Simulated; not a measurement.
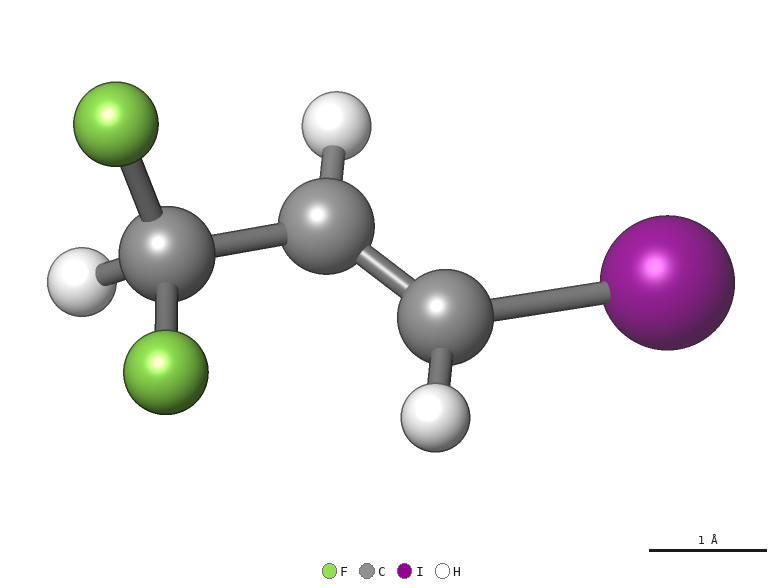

The structure as it stands in the input.

Input file:

```yaml
crystal:
  periodic: [false, false, false]
  atoms:
    - {symbol: F, position_ang: [-1.881254, 0.476020, 1.020952]}
    - {symbol: C, position_ang: [-1.155830, -0.274316, 0.148250]}
    - {symbol: F, position_ang: [-0.882363, -1.454191, 0.752600]}
    - {symbol: C, position_ang: [0.090192, 0.458646, -0.225669]}
    - {symbol: C, position_ang: [1.292047, -0.070230, -0.084208]}
    - {symbol: I, position_ang: [3.039948, 0.909740, -0.599204]}
    - {symbol: H, position_ang: [-1.798663, -0.481850, -0.715404]}
    - {symbol: H, position_ang: [-0.064034, 1.453065, -0.629987]}
    - {symbol: H, position_ang: [1.448557, -1.063183, 0.315571]}
basis:
  gaussian: {orbitals: def2-SVP}
hamiltonian: {xc: {name: r2SCAN}, dispersion: d4}
md: {timestep: 1 fs, n_steps: 30, ensemble: nvt_langevin, temperature: 500, initial_velocities: maxwell_boltzmann, friction: 0.01, seed: 251}
```

Command:

```sh
dft run in.yaml --threads 4 --pin off --events-out ev --progress --plain --max-ram 10444MiB
```

Output (its end):

```
mean field -16685.68527240 eV, -613.1876237972 hartree, gradient 2.9e-5 eV, S^2 0.000000; 1 other end points of the search recorded, 0 dependent functions left out
the calculation of the forces begins
reference -16685.68528007 eV, -613.1876240788 hartree; 32, 32 occupied and 79, 79 virtual orbitals, 1260 factors
md step    30: t =    30.00 fs  T =   322.9 K  F+E_penalty+E_count = -16685.73547433 eV  E_kin = 0.375598 eV  (30 SCF iters, 3 dispersion substeps)
Total energy: -16685.73548200 eV, -613.1894689657 hartree
Atom 0 at    -1.863980     0.599972     0.938568 Å, force     0.069279    -0.967055    -0.498621 eV/Å
Atom 1 at    -1.229237    -0.294296     0.094997 Å, force     2.522326     1.907283     0.088696 eV/Å
Atom 2 at    -1.032737    -1.468302     0.670082 Å, force    -0.454707    -0.961880     0.957256 eV/Å
Atom 3 at     0.138863     0.306805    -0.269322 Å, force    -0.102444    -0.107970    -0.535679 eV/Å
Atom 4 at     1.349101    -0.230447    -0.042403 Å, force    -0.829840     0.423031     0.508041 eV/Å
Atom 5 at     3.062153     0.904399    -0.548715 Å, force    -0.036490    -0.462355     0.055971 eV/Å
Atom 6 at    -1.763142    -0.420826    -0.827209 Å, force    -1.207069    -0.086819    -0.656704 eV/Å
Atom 7 at     0.108227     1.198571    -0.906316 Å, force    -0.307649     0.207869     0.248566 eV/Å
Atom 8 at     1.464869    -1.142096     0.558270 Å, force     0.346595     0.047896    -0.167525 eV/Å
Dipole moment:    -0.048400    -0.046936    -0.270009 e Å
```

The calculation finished and met its thresholds.

Timing: the calculation behind this (9 atoms in its input) took 66 s of wall time on 4 threads of Arm Neoverse V2. The host was shared with other jobs. The program was a development build.
